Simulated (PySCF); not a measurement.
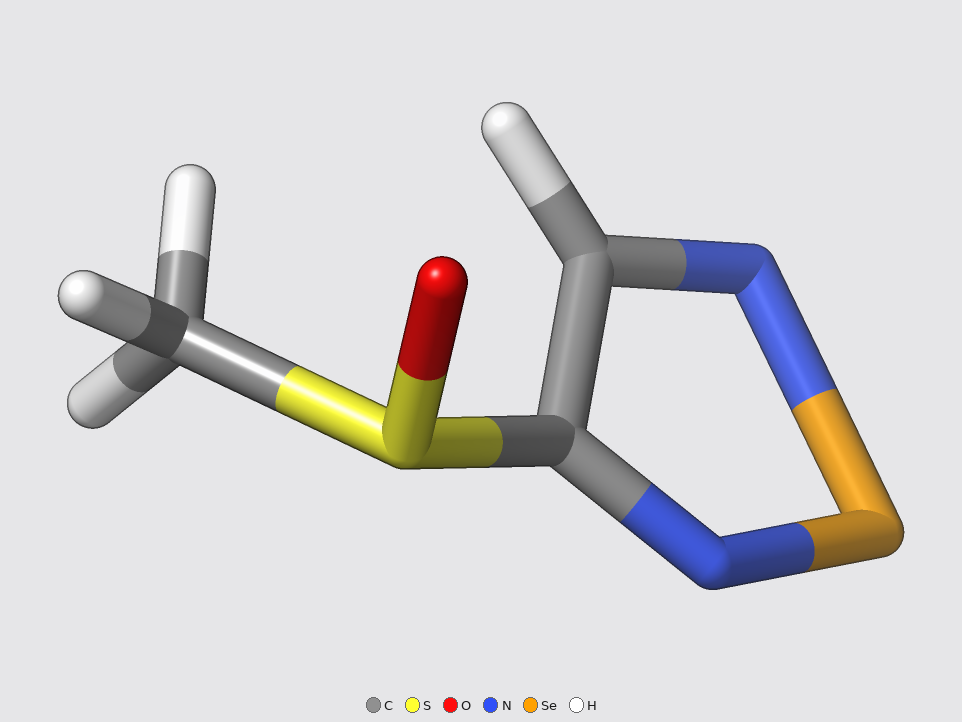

Geometry: a frame of a GFN2-xTB molecular-dynamics simulation, not a minimum. Properties computed with PBE0/pcSseg-1, gas phase (PySCF 2.14.0).

### Give the dipole moment at this level.

3.22 D.

### Give the HOMO–LUMO gap at this level.

4.49 eV.

### Estimate the HOMO energy (Kohn–Sham orbital).

−7.04 eV.

Run time: the PBE0/pcSseg-1 NMR shielding run behind this (12 atoms in its input) took 36 s of wall time on one thread (processor not recorded).
